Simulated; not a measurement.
# Transmission past a defect: Ta wire along [111], 4 atoms a period, vacancy of one Ta, part 2 of 4

Wanted: the relaxed defect and the transmission past it, beside the channels of the perfect wire.

DFT PBE, plane waves, PAW; relaxation of a wire's period (the session's first sound run).

So far. Step 2 (Relaxation of atoms and period): The cell's length comes to 3.159 Å with spin left out. 2 contacts a cell pass between under 1.1 and over 1.27 times the sum of covalent radii, so the wire has rearranged from the shape that names it.

## (3) The perfect wire

This step: DFT PBE, plane waves, PAW; channels and complex bands of a perfect wire.

At the relaxed period the Bloch states of the perfect wire are found at each energy: those that move forward count the open channels, and those that decay describe how a disturbance dies away inside the wire itself. An energy step of 0.035 eV is under the 0.039 eV that the program asks for its thermal average at 300 K.

Input file input.yaml:

```yaml
crystal:
  lattice:
    - [11.495, 0.0, 0.0]
    - [0.0, 9.511, 0.0]
    - [0.0, 0.0, 3.1594162099]
  atoms:
    - { symbol: Ta, position: [0.369471078, 0.499987838, 0.0] }
    - { symbol: Ta, position: [0.500008222, 0.342111337, 0.499977755] }
    - { symbol: Ta, position: [0.500008222, 0.657864339, 0.500022245] }
    - { symbol: Ta, position: [0.630545366, 0.499987838, 0.0] }
kpoints:
  mp_grid: { grid: [1, 1, 26] }
scf:
  occupations: { method: fermi_dirac, width: 0.05 }
hamiltonian:
  xc: pbe
output:
  transmission:
    e_range: [-1.26, 1.26]
    de: 0.035
    kmesh: [1, 1]
    reduced_basis: true
    leads: [[0, 0]]
basis:
  ecutwfc: "350 eV"
```

Run with:

```console
dft run input.yaml --threads 4 --pin off --max-ram 16384MiB --backend cpu --events-out ev --progress --plain --runs-dir out
```

Numbers of over 12 decimals in the logs are rounded to 6 here.

The program printed:

```text
Warning: basis.ecutwfc = 350 eV is below the records' recommended 420 eV, and the density's cutoff is lower with it unless basis.ecutrho_ratio is high enough to keep the records' density cutoff: compare with a run at a higher cutoff
[...]
Crystal: 4 atoms, lattice volume = 345.416 Å³
Basis set: ecut = 350 eV, 5115 PW (Γ)
Bands: 32, of which v1, the nominal top of the filled ones, is band 26 counted from 1 (25 counted from 0)
Symmetry: 4 space group operations
[...]
k-points: 14 of 26
[...]
SCF iter   1: F=—  HF=-39721.184627 eV  |F-HF|=—  |Δ(HF+E_count)|=         —  Δρ=4.33e-3  dr2=1.70e-1  ethr=1.77e-3  ⟨swp⟩=7.8  Hψ=2115  notcnv=0
[...]
SCF iter   8: F=-39721.182347 eV  HF=-39721.182347 eV  |F-HF|=6.57e-9  |Δ(HF+E_count)|=   2.33e-7  Δρ=2.11e-6  dr2=3.33e-8  ethr=1.92e-10  ⟨swp⟩=6.8  Hψ=1404  notcnv=0
SCF 1 converged in 8 iterations: F = -39721.182347 eV  dr2 = 3.33e-8
[...]
transmission: 4 of 24 steps passed
transmission: 8 of 24 steps passed
[...]
transmission: 24 of 24 steps passed
SCF converged after 8 iterations
Free energy (F): -39721.182347 eV
[...]
Internal energy: -39721.141213 eV  (E = F + TS)
E sigma→0 (E₀):  -39721.161780 eV
Entropy (-TS):   -0.041134 eV (-10.283 meV/atom)
Fermi energy:    1.406598 eV
[...]
--- Band table (eV; the first three rows and the last of 14) ---
  k-point 0: bands = [... 22 lower, 0.3363, 0.3941, 1.0302, 1.1428, 1.1900, 2.0846, 2.2171, 2.2534, ... 2 higher]
  k-point 1: bands = [... 22 lower, 0.3004, 0.3540, 1.0969, 1.1576, 1.2052, 2.1055, 2.1955, 2.2971, ... 2 higher]
  k-point 2: bands = [... 22 lower, 0.2024, 0.2462, 0.9727, 1.2499, 1.4232, 2.1667, 2.1835, 2.3987, ... 2 higher]
  k-point 13: bands = [... 22 lower, 0.0233, 0.0257, 0.8250, 0.8362, 2.1369, 2.1717, 3.0716, 3.0767, ... 2 higher]
--- Transmission ---
  basis      : 795 plane waves across, 4 finite elements along
  points     : 1, standing for a mesh of 1 x 1
  filling    : by the input's occupations and mesh, since the crystals that have channels conduct as metals do. If one of these is a semiconductor, that mesh has misplaced its level
  energies   : 73 from -1.260000 to 1.260000 eV about the Fermi level, 0.035000 eV apart; the leads are filled to 0.000000 eV, and channels, transmission and decay are at 0.000000 eV
  crystal 0  : Ta4, at the sites [0, 0], period 3.1594 Å: whole cells are its period
    offset         : up to 0.0000 Å between an atom of the period and one for which it stands
    filled         : 15.1 meV under the level at which it is neutral
    channels       : 3.000000e0 a spin
    conductance    : 2.2752e14 S/m² at 300 K; may be off by some 0.0 % by where its bands' edges are placed, 4.2 % from the distance to neutral
```

It took 81 s on 4 threads of Arm Neoverse V1, shared host; peak memory 1.2 GiB; 4.8 min of CPU time.

This step gave:

```
energy at zero smearing                                  : -39721.1618 eV
channels at the energy nearest the Fermi level, one spin : 3
conductance of the lead as this run defines it           : 3.210 G₀
band gap                                                 : 0 eV
```

Table of open channels of the lead, one spin by energy, zero at the Fermi level:

| energy (eV) | open channels of the lead, one spin |
| --- | --- |
| -1.2600 | 7 |
| -1.0150 | 5 |
| -0.7350 | 4 |
| -0.4900 | 4 |
| -0.2450 | 2 |
| 0.0000 | 3 |
| 0.2450 | 5 |
| 0.4900 | 5 |
| 0.7350 | 5 |
| 1.0150 | 5 |
| 1.2600 | 6 |

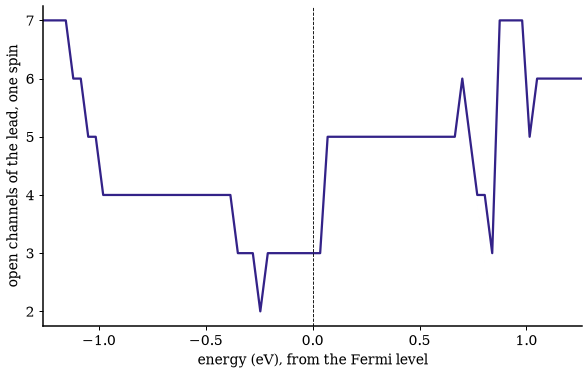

Open channels of the lead, one spin against energy.

The slowest values at each energy, most degenerate partners merged, listed up to 1.5 1/Å. The Im kz of the slowest decaying states by energy, zero at the Fermi level:

| energy (eV) | decay 1 (Å⁻¹) | decay 2 (Å⁻¹) | decay 3 (Å⁻¹) | decay 4 (Å⁻¹) |
| --- | --- | --- | --- | --- |
| -1.015 | 0.0635 | 0.0921 | 0.187 | 0.190 |
| -0.490 | 0.0618 | 0.171 | 0.176 | 0.222 |
| 0.000 | 0.0631 | 0.0857 | 0.143 | 0.167 |
| 0.490 | 0.111 | 0.191 | 0.201 | 0.223 |
| 1.015 | 0.0285 | 0.124 | 0.129 | 0.187 |

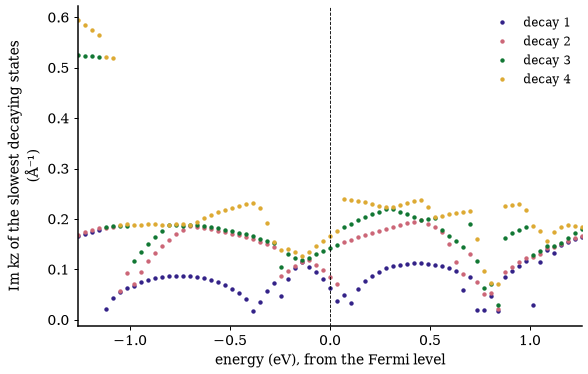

Im kz of the slowest decaying states, plotted against energy.

By hand: the program gives 2.2752 × 10^14 S/m² over the cell's cross-section of 109.33 Å² = 1.093 × 10^-18 m², so one cell conducts 2.487 × 10^-4 S. Divided by G0 = 2e²/h = 7.748 × 10^-5 S this is 3.21 G0, a resistance of 4.02 kΩ.

At the computed energy nearest the Fermi level there are 3 channels a spin, and the thermal average gives 3.21 G₀.

## (4) Relaxation of the scattering region

This step: DFT PBE, plane waves, PAW; relaxation of a junction in a wire, ends held.

System of this step: Ta wire along [111], 4 atoms a period, vacancy of one Ta. The cell holds 35 atoms: 35 Ta. Its edges and angles: a = 11.495 Å, b = 9.511 Å, c = 28.435 Å, α = 90.0°, β = 90.0°, γ = 90.0°. Regions: held atoms, 24 atoms (24 Ta); free atoms, 11 atoms (11 Ta). Vacuum lies along a and b. The structure's axis is c.

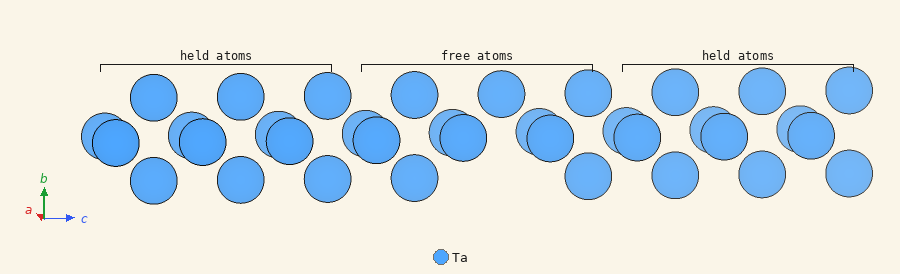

The cell of this step (tantalum blue).

11 atoms at the defect are free to relax, while 24 stay where the perfect wire has them, so that the ends still repeat as a lead. The cutoff is set under the files' recommended one to save time.

Input file input.yaml:

```yaml
crystal:
  lattice:
    - [11.495, 0.0, 0.0]
    - [0.0, 9.511, 0.0]
    - [0.0, 0.0, 28.4347458894]
  atoms:
    - { symbol: Ta, position: [0.369471078, 0.499987838, 0.0] }
    - { symbol: Ta, position: [0.500008222, 0.342111337, 0.055553084] }
    - { symbol: Ta, position: [0.500008222, 0.657864339, 0.055558027] }
    - { symbol: Ta, position: [0.630545366, 0.499987838, 0.0] }
    - { symbol: Ta, position: [0.369471078, 0.499987838, 0.111111111] }
    - { symbol: Ta, position: [0.500008222, 0.342111337, 0.166664195] }
    - { symbol: Ta, position: [0.500008222, 0.657864339, 0.166669138] }
    - { symbol: Ta, position: [0.630545366, 0.499987838, 0.111111111] }
    - { symbol: Ta, position: [0.369471078, 0.499987838, 0.222222222] }
    - { symbol: Ta, position: [0.500008222, 0.342111337, 0.277775306] }
    - { symbol: Ta, position: [0.500008222, 0.657864339, 0.277780249] }
    - { symbol: Ta, position: [0.630545366, 0.499987838, 0.222222222] }
    - { symbol: Ta, position: [0.369471078, 0.499987838, 0.333333333] }
    - { symbol: Ta, position: [0.500008222, 0.342111337, 0.388886417] }
    - { symbol: Ta, position: [0.500008222, 0.657864339, 0.388891361] }
    - { symbol: Ta, position: [0.630545366, 0.499987838, 0.333333333] }
    - { symbol: Ta, position: [0.372080908, 0.505244909, 0.444444444], spin: 0.6 }
    - { symbol: Ta, position: [0.500008222, 0.657864339, 0.500002472] }
    - { symbol: Ta, position: [0.630545366, 0.499987838, 0.444444444] }
    - { symbol: Ta, position: [0.369471078, 0.499987838, 0.555555556] }
    - { symbol: Ta, position: [0.500008222, 0.342111337, 0.611108639] }
    - { symbol: Ta, position: [0.500008222, 0.657864339, 0.611113583] }
    - { symbol: Ta, position: [0.630545366, 0.499987838, 0.555555556] }
    - { symbol: Ta, position: [0.369471078, 0.499987838, 0.666666667] }
    - { symbol: Ta, position: [0.500008222, 0.342111337, 0.722219751] }
    - { symbol: Ta, position: [0.500008222, 0.657864339, 0.722224694] }
    - { symbol: Ta, position: [0.630545366, 0.499987838, 0.666666667] }
    - { symbol: Ta, position: [0.369471078, 0.499987838, 0.777777778] }
    - { symbol: Ta, position: [0.500008222, 0.342111337, 0.833330862] }
    - { symbol: Ta, position: [0.500008222, 0.657864339, 0.833335805] }
    - { symbol: Ta, position: [0.630545366, 0.499987838, 0.777777778] }
    - { symbol: Ta, position: [0.369471078, 0.499987838, 0.888888889] }
    - { symbol: Ta, position: [0.500008222, 0.342111337, 0.944441973] }
    - { symbol: Ta, position: [0.500008222, 0.657864339, 0.944446916] }
    - { symbol: Ta, position: [0.630545366, 0.499987838, 0.888888889] }
magnetization:
  spin_polarized: true
kpoints:
  mp_grid: { grid: [1, 1, 1] }
scf:
  occupations: { method: fermi_dirac, width: 0.1 }
hamiltonian:
  xc: pbe
relax:
  constraints:
    - { sites: [0, 1, 2, 3, 4, 5, 6, 7, 8, 9, 10, 11, 23, 24, 25, 26, 27, 28, 29, 30, 31, 32, 33, 34] }
  f_tol: 0.06
  max_steps: 35
basis:
  ecutwfc: "350 eV"
```

The program printed:

```text
[...]
Crystal: 35 atoms, lattice volume = 3108.741 Å³
Basis set: ecut = 350 eV, 46253 PW (Γ), exchange–correlation on 144×120×360 points (8 copies of the dense FFT grid, shifted against one another)
Bands: 274, of which v1, the nominal top of the filled ones, is band 228 counted from 1 (227 counted from 0)
Symmetry: 1 space group operations
[...]
k-points: 1
[...]
Starting moments: Σ|m| = 0.6 μB on 1 of 35 sites
[...]
SCF iter   1: F=—  HF=-347618.499478 eV  |F-HF|=—  |Δ(HF+E_count)|=         —  Δρ=2.08e-2 (↑2.08e-2 ↓2.08e-2)  dr2=2.59e2  dr2_m=1.98e-2  M=0.139 μB ∫|m|=0.423 μB  β_m=0.30  ethr=3.10e-3  ⟨swp⟩=15.0  Hψ=3263  notcnv=0
[...]
spin=Collinear: LDOS preconditioning applied to the charge; magnetization (m = ρ↑ − ρ↓) channel mixes plain (no charge-response kernel on spin).
SCF iter   2: F=—  HF=-347563.606882 eV  |F-HF|=—  |Δ(HF+E_count)|=    5.49e1  Δρ=1.01e-2 (↑1.01e-2 ↓1.00e-2)  dr2=3.29e1  dr2_m=9.74e-3  M=0.188 μB ∫|m|=0.455 μB  β_m=0.37  ethr=3.10e-3  ⟨swp⟩=11.0  Hψ=2301  notcnv=0  defer=1
[...]
SCF iter  10: F=-347558.067032 eV  HF=-347558.067020 eV  |F-HF|=1.15e-5  |Δ(HF+E_count)|=   4.74e-5  Δρ=1.58e-5 (↑1.58e-5 ↓1.50e-5)  dr2=5.33e-6  dr2_m=6.34e-6  M=0.039 μB ∫|m|=0.070 μB  ethr=1.98e-8  ⟨swp⟩=3.5  Hψ=1908  notcnv=0
WARN: the starting moments were not kept: the SCF closed with an absolute magnetisation of 7.1e-2 μB, where they sum to 0.6 μB in size (1 site). The net magnetisation is 3.9e-2 μB in size, at most 0.1 of the 0.6 μB that the starting moments add up to as vectors; the absolute magnetisation counts also what cancels out within the cell. Measured as dr2_m measures the in/out step, that magnetisation stands 6.4e-5 eV from none, at or under the dr2_threshold of 9.0e-5 eV: it is no larger than a step whose dr2_m would equal this threshold. The system may hold no moment; this SCF shows only that its start led to no more than that. [rest of the remark cut]
SCF 1 converged in 10 iterations: F = -347558.067032 eV  dr2 = 5.33e-6
[...]
relax step   1: F+E_penalty+E_count = -347558.06703190 eV  Δ(F+E_penalty+E_count) = +0.000e0 eV  max|allowed force component| = 1.180e0 eV/Å  Δτ_max = 0.0000 Å  (10 SCF iters, dr2 threshold 9.00e-5 eV, accepted)
[...]
Starting moments: Σ|m| = 0.6 μB on 1 of 35 sites; this step starts from the density that it was given
[...]
SCF iter   1: F=—  HF=-347558.237105 eV  |F-HF|=—  |Δ(HF+E_count)|=         —  Δρ=2.67e-3 (↑2.62e-3 ↓2.67e-3)  dr2=2.11e0  dr2_m=6.00e-3  M=0.021 μB ∫|m|=0.067 μB  β_m=0.30  ethr=3.57e-4  ⟨swp⟩=2.0  Hψ=1911  notcnv=0
eigensolver tolerance schedule calibrated: the retry pair's looser diagonalisation under-reported the residual by θ = 0.23 (0.24/decade); ethr = c·dr2/N_el runs at the constant in force after the calibration composes with the one it found (an armed cap, an earlier calibration), c = 1.7e-2
[...]
SCF iter   2: F=—  HF=-347558.089422 eV  |F-HF|=—  |Δ(HF+E_count)|=   1.48e-1  Δρ=1.68e-3 (↑1.67e-3 ↓1.68e-3)  dr2=5.94e-1  dr2_m=3.20e-3  M=0.020 μB ∫|m|=0.059 μB  β_m=0.45  ethr=7.78e-5  ⟨swp⟩=3.0  Hψ=895  notcnv=0
[...]
SCF iter   7: F=-347558.068649 eV  HF=-347558.068653 eV  |F-HF|=3.71e-6  |Δ(HF+E_count)|=   3.74e-5  Δρ=7.06e-6 (↑7.06e-6 ↓6.54e-6)  dr2=1.01e-5  dr2_m=2.30e-7  M=0.005 μB ∫|m|=0.012 μB  ethr=2.84e-9  ⟨swp⟩=4.0  Hψ=1578  notcnv=0
the starting moments were not kept: the SCF closed with an absolute magnetisation of 1.1e-2 μB, where they sum to 0.6 μB in size (1 site). That is at most 0.1 of that sum. Measured as dr2_m measures the in/out step, that magnetisation stands 1.4e-6 eV from none, at or under the dr2_threshold of 8.7e-5 eV: it is no larger than a step whose dr2_m would equal this threshold.
SCF 2 converged in 7 iterations: F = -347558.068649 eV  dr2 = 1.01e-5
[...]
relax step   2: F+E_penalty+E_count = -347558.06864943 eV  Δ(F+E_penalty+E_count) = -1.618e-3 eV  max|allowed force component| = 1.814e0 eV/Å  Δτ_max = 0.1949 Å  (7 SCF iters, dr2 threshold 8.70e-5 eV, accepted)
SCF iter   1: F=—  HF=-347558.368691 eV  |F-HF|=—  |Δ(HF+E_count)|=         —  Δρ=1.25e-3 (↑1.24e-3 ↓1.25e-3)  dr2=6.08e-1  dr2_m=1.28e-3  M=0.007 μB ∫|m|=0.025 μB  β_m=0.30  ethr=8.13e-4  ⟨swp⟩=4.0  Hψ=1031  notcnv=0
[...]
SCF iter   6: F=-347558.322288 eV  HF=-347558.322315 eV  |F-HF|=2.65e-5  |Δ(HF+E_count)|=   9.31e-5  Δρ=1.07e-5 (↑1.07e-5 ↓1.06e-5)  dr2=4.48e-5  dr2_m=9.20e-8  M=0.003 μB ∫|m|=0.006 μB  ethr=2.20e-8  ⟨swp⟩=3.0  Hψ=1928  notcnv=0
[...]
SCF 3 converged in 6 iterations: F = -347558.322288 eV  dr2 = 4.48e-5
relax step   3: F+E_penalty+E_count = -347558.32228813 eV  Δ(F+E_penalty+E_count) = -2.536e-1 eV  max|allowed force component| = 3.425e-1 eV/Å  Δτ_max = 0.0770 Å  (6 SCF iters, dr2 threshold 1.00e-4 eV, accepted)
[...]
relax step   4: F+E_penalty+E_count = -347558.31947567 eV  Δ(F+E_penalty+E_count) = +2.812e-3 eV  max|allowed force component| = 3.985e-1 eV/Å  Δτ_max = 0.2000 Å  (9 SCF iters, dr2 threshold 7.33e-6 eV, rejected (line search))
SCF iter   1: F=—  HF=-347558.424541 eV  |F-HF|=—  |Δ(HF+E_count)|=         —  Δρ=1.63e-3 (↑1.63e-3 ↓1.62e-3)  dr2=1.16e0  dr2_m=2.44e-3  M=-0.001 μB ∫|m|=0.020 μB  β_m=0.30  ethr=2.53e-3  ⟨swp⟩=4.0  Hψ=1008  notcnv=0
[...]
SCF iter  10: F=-347558.345684 eV  HF=-347558.345684 eV  |F-HF|=1.14e-8  |Δ(HF+E_count)|=   2.66e-8  Δρ=2.52e-7 (↑2.25e-7 ↓2.52e-7)  dr2=1.98e-8  dr2_m=5.42e-10  M=0.000 μB ∫|m|=0.000 μB  ethr=2.20e-11  ⟨swp⟩=2.0  Hψ=1981  notcnv=0
[...]
SCF 5 converged in 10 iterations: F = -347558.345684 eV  dr2 = 1.98e-8
relax step   5: F+E_penalty+E_count = -347558.34568405 eV  Δ(F+E_penalty+E_count) = -2.340e-2 eV  max|allowed force component| = 5.208e-2 eV/Å  Δτ_max = 0.0992 Å  (10 SCF iters, accepted)
SCF converged after 10 iterations
Magnetization: 0.0002 μB (227.5001 up, 227.4999 down)
Absolute magnetization: 0.0005 μB (∫|ρ↑−ρ↓|, with the PAW one-centre terms)
[...]
Per-site moments (μB) at R_I (Å): [(1.8814329815133403e-6, 1.091491), (-1.0785681960794135e-6, 1.091491), (-9.649949272001515e-7, 1.091491), (2.760347264591413e-6, 1.091491), (1.48932342796231e-6, 1.091491), (-1.7498053521902888e-6, 1.091491), (-1.315504290521122e-6, 1.091491), (3.835725525716314e-6, 1.091491), (2.6161499994942607e-6, 1.091491), (2.931078736822228e-6, 1.091491), (-1.8558466073314748e-6, 1.091526), (4 [...]
Free energy (F): -347558.345684 eV
[...]
Internal energy: -347557.117224 eV  (E = F + TS)
E sigma→0 (E₀):  -347557.731454 eV
Entropy (-TS):   -1.228460 eV (-35.099 meV/atom)
Fermi energy:    1.246379 eV
[...]
--- Forces (eV/Å), atoms counted from 1 ---
  atom   1  Ta    -0.05650071    -0.00664831    -0.00078512
  atom   2  Ta    -0.00026731    -0.02875736    -0.01794754
  atom   3  Ta    -0.00014647     0.04793639     0.00343066
  atom   4  Ta     0.05654754    -0.00700273    -0.00066061
  atom   5  Ta    -0.02101664    -0.01531166     0.00059199
  atom   6  Ta     0.00021401    -0.14953976     0.06203144
  atom   7  Ta     0.00006870     0.05769266     0.06352914
  atom   8  Ta     0.02155062    -0.01592122     0.00052180
  atom   9  Ta    -0.03267799     0.02515645     0.04400310
  atom  10  Ta    -0.00622937     0.13153519     0.07206156
  atom  11  Ta     0.00687613    -0.12111089     0.15757752
  atom  12  Ta     0.03249449     0.02530691     0.04427269
  atom  13  Ta     0.02793480     0.01352722     0.02764628
  atom  14  Ta     0.00030919    -0.04048015    -0.00996281
  atom  15  Ta     0.00124701     0.04313279    -0.02426184
  atom  16  Ta    -0.02831813     0.01450345     0.02635234
  atom  17  Ta    -0.02038003    -0.01045170    -0.01681856
  atom  18  Ta    -0.00071868     0.04333508     0.00812268
  atom  19  Ta     0.01428662     0.00300566    -0.01455327
  atom  20  Ta     0.00493088     0.00564597     0.02659911
  atom  21  Ta     0.00080636    -0.05207638    -0.00371978
  atom  22  Ta    -0.00077564     0.04395623     0.00524871
  atom  23  Ta    -0.00359313     0.00538980     0.03003053
  atom  24  Ta     0.00525975     0.00119746    -0.24578951
  atom  25  Ta     0.00024861    -0.00990403     0.05459921
  atom  26  Ta    -0.00051204     0.05183107    -0.00939746
  atom  27  Ta    -0.00098199    -0.00094523    -0.23967097
  atom  28  Ta    -0.06355140     0.02442159     0.01525324
  atom  29  Ta    -0.00014271    -0.13268357    -0.04097208
  atom  30  Ta    -0.00020725     0.04345370    -0.04860191
  atom  31  Ta     0.06360152     0.02419263     0.01415020
  atom  32  Ta    -0.02319786    -0.01429764    -0.00220889
  atom  33  Ta     0.00014720    -0.03274485     0.02465661
  atom  34  Ta     0.00017019     0.04683677    -0.00310310
  atom  35  Ta     0.02257000    -0.01428961    -0.00221916
  max |Σ_I F_I| component: 1.08e-4 eV/Å
--- Relaxed structure (5 steps of the walk, 4 accepted, 0 SCFs on fresh bases) ---
  F+E_penalty+E_count = -347558.34568405 eV   max|allowed force component| = 5.208e-2 eV/Å
  atoms:
    - { symbol: Ta, position: [0.369471078, 0.499988, 0.0] }
    - { symbol: Ta, position: [0.500008222, 0.342111, 0.055553084] }
    - { symbol: Ta, position: [0.500008222, 0.657864, 0.055558027] }
    - { symbol: Ta, position: [0.630545366, 0.499988, 0.0] }
    - { symbol: Ta, position: [0.369471078, 0.499988, 0.111111111] }
    - { symbol: Ta, position: [0.500008222, 0.342111, 0.166664195] }
    - { symbol: Ta, position: [0.500008222, 0.657864, 0.166669138] }
    - { symbol: Ta, position: [0.630545366, 0.499988, 0.111111111] }
    - { symbol: Ta, position: [0.369471078, 0.499988, 0.222222222] }
    - { symbol: Ta, position: [0.500008222, 0.342111, 0.277775306] }
    - { symbol: Ta, position: [0.500008222, 0.657864, 0.277780249] }
    - { symbol: Ta, position: [0.630545366, 0.499988, 0.222222222] }
    - { symbol: Ta, position: [0.369937, 0.499831, 0.334484] }
    - { symbol: Ta, position: [0.499743, 0.350007, 0.392002] }
    - { symbol: Ta, position: [0.500300, 0.665343, 0.388006] }
    - { symbol: Ta, position: [0.630085, 0.499446, 0.334493] }
    - { symbol: Ta, position: [0.377548, 0.513321, 0.447356] }
    - { symbol: Ta, position: [0.500356, 0.680771, 0.500700] }
    - { symbol: Ta, position: [0.622448, 0.512389, 0.447410] }
    - { symbol: Ta, position: [0.377739, 0.510344, 0.553310] }
    - { symbol: Ta, position: [0.500030, 0.349358, 0.609280] }
    - { symbol: Ta, position: [0.500035, 0.664402, 0.612519] }
    - { symbol: Ta, position: [0.622620, 0.510331, 0.553409] }
    - { symbol: Ta, position: [0.369471078, 0.499988, 0.666667] }
    - { symbol: Ta, position: [0.500008222, 0.342111, 0.722219751] }
    - { symbol: Ta, position: [0.500008222, 0.657864, 0.722224694] }
    - { symbol: Ta, position: [0.630545366, 0.499988, 0.666667] }
    - { symbol: Ta, position: [0.369471078, 0.499988, 0.777777778] }
    - { symbol: Ta, position: [0.500008222, 0.342111, 0.833330862] }
    - { symbol: Ta, position: [0.500008222, 0.657864, 0.833336] }
    - { symbol: Ta, position: [0.630545366, 0.499988, 0.777777778] }
    - { symbol: Ta, position: [0.369471078, 0.499988, 0.888888889] }
    - { symbol: Ta, position: [0.500008222, 0.342111, 0.944442] }
    - { symbol: Ta, position: [0.500008222, 0.657864, 0.944447] }
    - { symbol: Ta, position: [0.630545366, 0.499988, 0.888888889] }
```

Wall time 3 min (4 threads); peak memory 3.5 GiB; 12 min of CPU time.

(Part 2 of 4 ends here.)

[Logs are printed without paths, hosts, clocks, repeated set-up lines and the standing remarks that a program may print on its own settings, such as how far it seeks lower states.]

[Hosts, paths, dates, database ids (printed as entryN), source tags and the programs' standing remarks are cut or masked in the printed files.]
